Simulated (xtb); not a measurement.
# Frequency calculation, with input and output: C2H6AlO (part 1 of 2)

System: C2H6AlO, multiplicity 2.
Method: GFN2-xTB (xtb 6.7.1 later snapshot).

The geometry was optimised with GFN2-xTB.

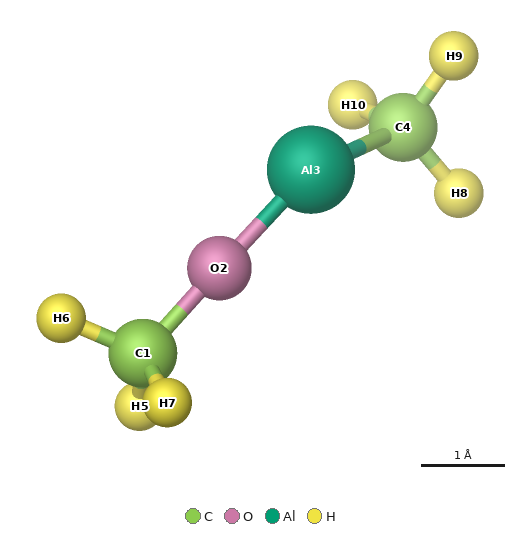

**Figure 1.** The structure as given in the input (ball-and-stick view, seen at a tilt; atoms are numbered from 1 in the order of the input). Sticks mark near contacts. Bond lengths as drawn: Al–C 2.04 Å, Al–O 1.66 Å, C–H 1.09 Å and C–O 1.40 Å.

Results in brief:

- outcome: converged
- electrons treated: 23
- total energy: −12.462650 hartree
- dispersion energy: −0.003938 hartree
- basis functions: 28
- zero-point energy: 0.073865 hartree
- dipole moment: 0.14 D
- wavenumbers, lowest and highest: 16 and 2974 cm⁻¹
- hardware: 1 thread of Arm Neoverse V2, 24 GiB of memory available, shared host
- wall time: 1.5 s
- peak memory: 0.073 GiB

Remarks:

Further notes kept with the run: no spin polarisation: high-spin states lie too high.

The input (geom.xyz):
```
10

C     -0.000689     2.165998    -0.775771
O     -0.207694     0.780494    -0.700308
Al    -0.416435    -0.858684    -0.539781
C      0.071075    -2.223743     0.899089
H      0.581935     2.502426     0.084222
H     -0.961949     2.684061    -0.780039
H      0.541679     2.409708    -1.691666
H      1.147080    -2.280277     1.082800
H     -0.258679    -3.211539     0.567114
H     -0.413223    -2.019844     1.857540
```

Launch command:
```bash
xtb --uhf 1 --ptb --raman --hess --parallel 1 -- geom.xyz | tee out.txt
```

Log:
```
* xtb version 6.7.1
   ID    Z sym.   atoms
    1    6 C      1, 4
    2    8 O      2
    3   13 Al     3
    4    1 H      5-10

           -------------------------------------------------
          |                Calculation Setup                |
           -------------------------------------------------

          program call               : xtb --uhf 1 --ptb --raman --hess --parallel 1 -- geom.xyz
          coordinate file            : geom.xyz
          omp threads                :                     1

           -------------------------------------------------
          |                 G F N 2 - x T B                 |
           -------------------------------------------------

      * Hamiltonian:
        H0-scaling (s, p, d)           1.850000    2.230000    2.230000
        zeta-weighting                 0.500000
      * Dispersion:
        s8                             2.700000
        a1                             0.520000
        a2                             5.000000
        s9                             5.000000
      * Repulsion:
        kExp                           1.500000    1.000000
        rExp                           1.000000
      * Coulomb:
        alpha                          2.000000
        third order                    shell-resolved
        anisotropic                    true
        a3                             3.000000
        a5                             4.000000
        cn-shift                       1.200000
        cn-exp                         4.000000
        max-rad                        5.000000

          ...................................................
          :                      SETUP                      :
          :.................................................:
          :  # basis functions                  28          :
          :  # atomic orbitals                  27          :
          :  # shells                           15          :
          :  # electrons                        23          :
          :  max. iterations                   250          :
          :  Hamiltonian                  GFN2-xTB          :
          :  restarted?                      false          :
          :  GBSA solvation                  false          :
          :  PC potential                    false          :
          :  electronic temp.          300.0000000     K    :
          :  accuracy                    1.0000000          :
          :  -> integral cutoff          0.2500000E+02      :
          :  -> integral neglect         0.1000000E-07      :
          :  -> SCF convergence          0.1000000E-05 Eh   :
          :  -> wf. convergence          0.1000000E-03 e    :
          :  Broyden damping             0.4000000          :
          :  net charge                          0          :
          :  unpaired electrons                  1          :
          ...................................................

 iter      E             dE          RMSdq      gap      omega  full diag
   1    -12.5597489 -0.125597E+02  0.920E+00    2.14       0.0  T
   2    -12.5869293 -0.271805E-01  0.414E+00    2.64       1.0  T
   3    -12.5841570  0.277228E-02  0.258E+00    2.85       1.0  T
   4    -12.5919895 -0.783243E-02  0.737E-01    3.11       1.0  T
   5    -12.5923730 -0.383484E-03  0.430E-01    3.08       1.0  T
   6    -12.5924807 -0.107707E-03  0.235E-01    3.07       1.0  T
   7    -12.5924996 -0.188913E-04  0.997E-02    3.05       1.0  T
   8    -12.5925042 -0.464880E-05  0.865E-03    3.05       3.7  T
   9    -12.5925043 -0.106232E-06  0.335E-03    3.05       9.4  T
  10    -12.5925043 -0.669645E-08  0.935E-04    3.05      33.8  T
  11    -12.5925043  0.676739E-10  0.693E-04    3.05      45.6  T

   *** convergence criteria satisfied after 11 iterations ***

         #    Occupation            Energy/Eh            Energy/eV
      -------------------------------------------------------------
         1        2.0000           -0.6677627             -18.1707
       ...           ...                  ...                  ...
         6        2.0000           -0.5184179             -14.1069
         7        2.0000           -0.4530001             -12.3268
         8        2.0000           -0.4528639             -12.3231
         9        2.0000           -0.4201781             -11.4336
        10        2.0000           -0.4199503             -11.4274
        11        2.0000           -0.4001084             -10.8875
        12        1.0000           -0.2819879              -7.6733 (HOMO)
        13                         -0.1699328              -4.6241 (LUMO)
        14                         -0.1399766              -3.8090
        15                         -0.0930146              -2.5311
        16                         -0.0719829              -1.9588
        17                         -0.0389972              -1.0612
       ...                                ...                  ...
        27                          0.8049131              21.9028
      -------------------------------------------------------------
                  HL-Gap            0.1120551 Eh            3.0492 eV
             Fermi-level           -0.2835042 Eh           -7.7145 eV

 SCC (total)                   0 d,  0 h,  0 min,  0.003 sec
 SCC setup                      ...        0 min,  0.000 sec (  1.661%)
 Dispersion                     ...        0 min,  0.000 sec (  1.030%)
 classical contributions        ...        0 min,  0.000 sec (  0.176%)
 integral evaluation            ...        0 min,  0.000 sec ( 13.084%)
 iterations                     ...        0 min,  0.002 sec ( 57.679%)
 molecular gradient             ...        0 min,  0.001 sec ( 24.491%)
 printout                       ...        0 min,  0.000 sec (  1.617%)

         :::::::::::::::::::::::::::::::::::::::::::::::::::::
         ::                     SUMMARY                     ::
         :::::::::::::::::::::::::::::::::::::::::::::::::::::
         :: total energy             -12.462649829757 Eh    ::
         :: gradient norm              0.000022539956 Eh/a0 ::
         :: HOMO-LUMO gap              3.049175036243 eV    ::
         ::.................................................::
         :: SCC energy               -12.592504994664 Eh    ::
         :: -> isotropic ES            0.031426956990 Eh    ::
         :: -> anisotropic ES          0.004421867657 Eh    ::
         :: -> anisotropic XC          0.000475806995 Eh    ::
         :: -> dispersion             -0.003938334538 Eh    ::
         :: repulsion energy           0.129855164908 Eh    ::
         :: add. restraining           0.000000000000 Eh    ::
         :: total charge               0.000000000000 e     ::
         :::::::::::::::::::::::::::::::::::::::::::::::::::::

           -------------------------------------------------
          |                Numerical Hessian                |
           -------------------------------------------------
step length          :   0.00500
SCC accuracy         :   0.30000
Hessian scale factor :   1.00000
frozen atoms in %    :   0.00000    0
RMS gradient         :   0.00002
estimated CPU  time      0.00 min
Hessian matrix computed using GFN2-xTB.

           -------------------------------------------------
          |                      P T B                      |
           -------------------------------------------------

                              @@@ @

Calculating vibrational intensities using PTB ...
estimated CPU  time      0.02 min
... done.

writing file <hessian>, containing the non-mass-weighted Hessian matrix in atomic units (Eₕ/Bohr²).

 projected vibrational frequencies (cm⁻¹)
eigval :       -0.00    -0.00    -0.00    -0.00     0.00     0.00
eigval :       16.49    61.37    68.54   226.96   230.00   463.69
eigval :      468.54   523.63   680.02  1132.38  1134.08  1166.94
eigval :     1258.55  1406.95  1445.94  1450.37  1478.99  1481.10
eigval :     2941.19  2943.84  2945.71  2961.72  2962.03  2974.08
           -------------------------------------------------
          |                Property Printout                |
           -------------------------------------------------

    * Orbital Energies and Occupations

         #    Occupation            Energy/Eh            Energy/eV
      -------------------------------------------------------------
         1        2.0000           -0.6677632             -18.1708
         2        2.0000           -0.6074514             -16.5296
         3        2.0000           -0.5604725             -15.2512
         4        2.0000           -0.5272516             -14.3472
         5        2.0000           -0.5185938             -14.1117
         6        2.0000           -0.5184182             -14.1069
         7        2.0000           -0.4529980             -12.3267
         8        2.0000           -0.4528618             -12.3230
         9        2.0000           -0.4201781             -11.4336
        10        2.0000           -0.4199504             -11.4274
        11        2.0000           -0.4001091             -10.8875
        12        1.0000           -0.2819907              -7.6734 (HOMO)
        13                         -0.1699352              -4.6242 (LUMO)
        14                         -0.1399795              -3.8090
        15                         -0.0930170              -2.5311
        16                         -0.0719871              -1.9589
        17                         -0.0390007              -1.0613
        18                          0.0287854               0.7833
        19                          0.1287220               3.5027
        20                          0.1530514               4.1647
        21                          0.1966489               5.3511
        22                          0.2179791               5.9315
        23                          0.2254533               6.1349
       ...                                ...                  ...
        27                          0.8049097              21.9027
      -------------------------------------------------------------
                  HL-Gap            0.1120555 Eh            3.0492 eV
             Fermi-level           -0.2835064 Eh           -7.7146 eV

     #   Z          covCN         q      C6AA      α(0)
     1   6          3.631     0.044    20.219     6.474
     2   8          1.586    -0.354    20.017     6.038
     3  13          1.571     0.279   198.872    34.655
     4   6          3.600    -0.210    25.354     7.283
     5   1          0.924     0.036     2.509     2.477
     6   1          0.924     0.038     2.469     2.457
     7   1          0.924     0.039     2.464     2.455
     8   1          0.924     0.043     2.412     2.429
     9   1          0.924     0.042     2.426     2.436
    10   1          0.924     0.043     2.412     2.429

 Mol. C6AA /au·bohr⁶  :       1331.761507
 Mol. C8AA /au·bohr⁸  :      55342.297348
 Mol. α(0) /au        :         69.131180

Wiberg/Mayer (AO) data.
largest (>0.10) Wiberg bond orders for each atom

 ---------------------------------------------------------------------------
     #   Z sym  total        # sym  WBO       # sym  WBO       # sym  WBO
```
